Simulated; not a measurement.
# CO···CH$_{2}$O$_{2}$ (SMILES [C-]#[O+].OC=O): what the fields show

Input file:

```
crystal:
  periodic: [false, false, false]
  atoms:
    - {symbol: C, position_ang: [-0.529653, 0.138713, -2.123290]}
    - {symbol: O, position_ang: [-0.088189, -0.076075, -3.130734]}
    - {symbol: O, position_ang: [-0.772373, 0.350089, 0.983395]}
    - {symbol: C, position_ang: [0.424462, -0.125654, 1.313366]}
    - {symbol: O, position_ang: [1.260994, -0.494655, 0.540233]}
    - {symbol: H, position_ang: [-0.835919, 0.340532, 0.010096]}
    - {symbol: H, position_ang: [0.540677, -0.132949, 2.406934]}
basis:
  gaussian: {orbitals: "def2-TZVPPD.json"}
hamiltonian: {xc: pbe0, dispersion: d4}
output: {orbitals: {seedname: orbitals}}
```

Command:

```sh
dft run in.yaml --threads 4 --pin off --events-out ev --progress --plain --max-ram 9574MiB
```

Geometry: PBE0-D4/def2-TZVP.

All numbers below come from RKS PBE0-D4/def2-TZVPPD.

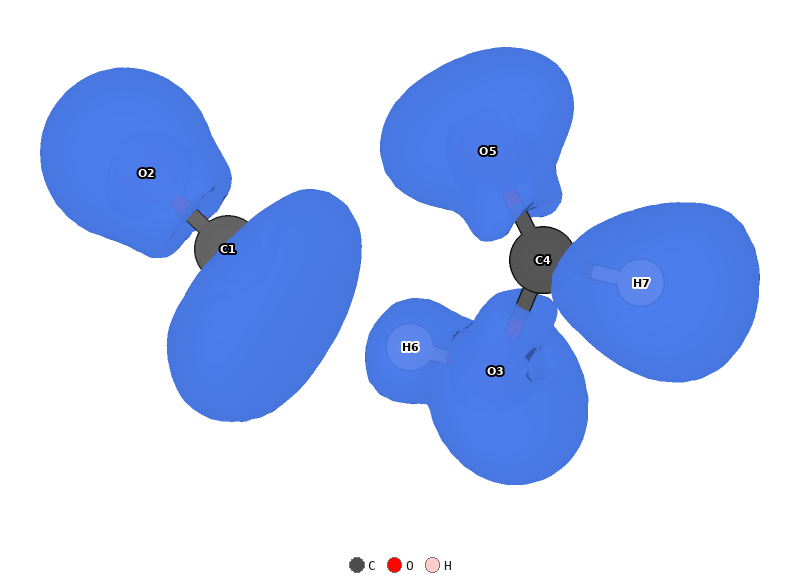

Figure 1. Isosurface of the ELF at 0.75 (blue), seen at a tilt. Only the valence region is drawn (cores and ρ < 0.01 e/Å³ removed).

Question: Identify the bonds, lone pairs and shells in this picture.

Answer: The surface consists of one region around a hydrogen nucleus, two regions on O in which the atom's valence shell and bonds are merged, one lobe on C, pointing away from the bonds (lone pairs) and one joined region spread over several atoms (H, O), in which their bonds and any lone pairs are merged. Profiles from the grid: C1···H6 (2.16 Å): the ELF dips to about 0.10 between them. C–O (1.12 Å): the ELF peaks at about 0.85 between the atoms (a short, multiple covalent bond).

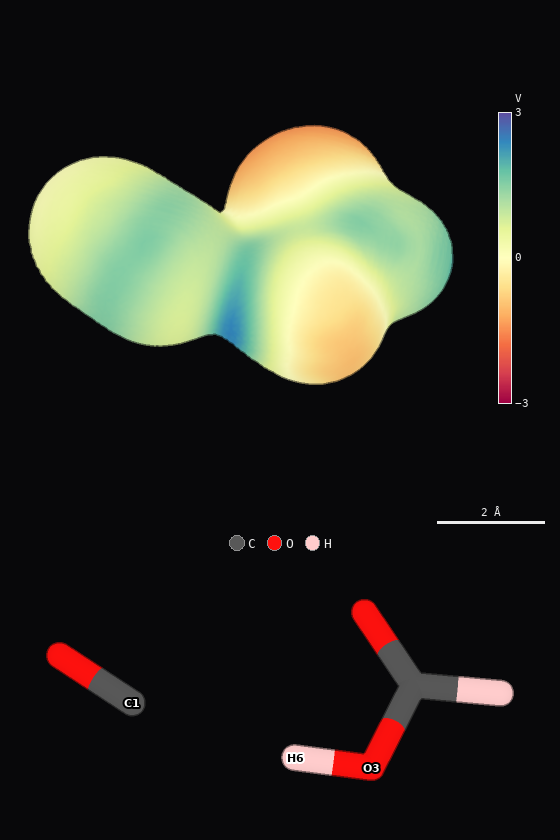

Figure 2. The electrostatic potential painted on the density surface at 0.004 e/bohr³, seen at a tilt; the colour scale runs from red (negative) to blue (positive). The bare structure is drawn below in the same view.

Question: Describe the electrostatic potential map.

Answer: The most negative region (about −1.7 V) lies over O5, the most positive (about +2.3 V) over H6. O5 is a likely acceptor of a hydrogen bond.

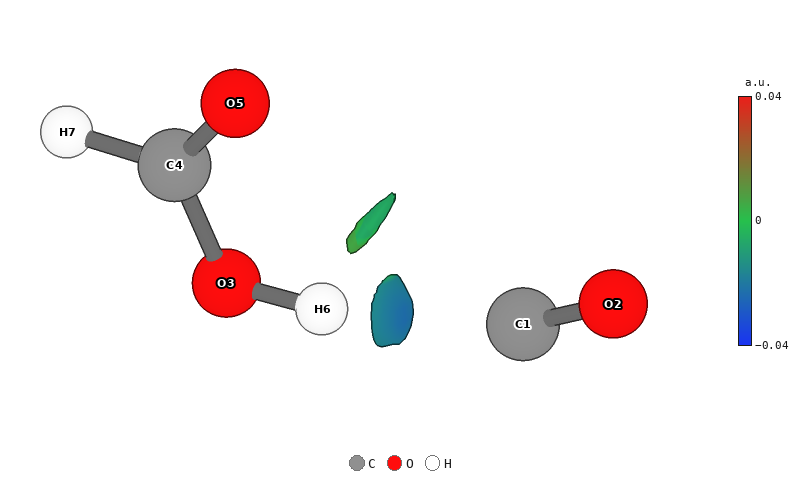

Figure 3. Non-covalent interaction (NCI) plot: the surface where the reduced density gradient is 0.5, for densities under 0.05 a.u., coloured by sign(λ₂)ρ; seen at an oblique angle.

Question: Which non-covalent interactions does the plot reveal?

Answer:
- H6···C1 (2.2 Å): an attractive contact (blue)
- Between C1 on one side and O5 and C4 on the other: a weak contact (green)

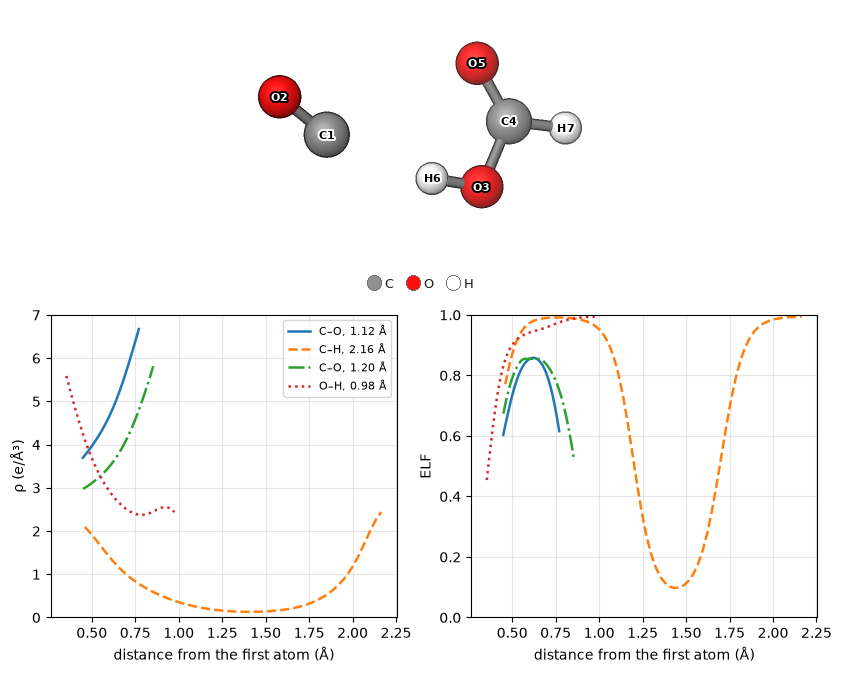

Figure 4. Electron density and electron localisation function along straight lines between neighbouring atoms. The curves leave out the atomic cores. The structure is drawn too.

Question: Compare the contacts.

Answer: C–O (1.12 Å): ρ at the midpoint is about 4.3 e/Å³; the ELF peaks at about 0.85 between the atoms: a multiple bond.
C1···H6 (2.16 Å): the density falls to about 0.13 e/Å³ on the way; the ELF dips to about 0.10 between them.
C–O (1.20 Å): the density is about 3.5 e/Å³ at the midpoint; the ELF peaks at about 0.85 between the atoms; a multiple bond.
O–H (0.98 Å): ρ at the midpoint is about 3.8 e/Å³; the ELF climbs to about 1 towards the hydrogen, as it does in any bond to H (an ordinary covalent bond to hydrogen).

Time and hardware: the PBE0-D4/def2-TZVPPD run behind this (7 atoms in its input) needed 2 s (wall time) on 4 threads of AMD EPYC 7R43. The host was shared, and the program was a development build.
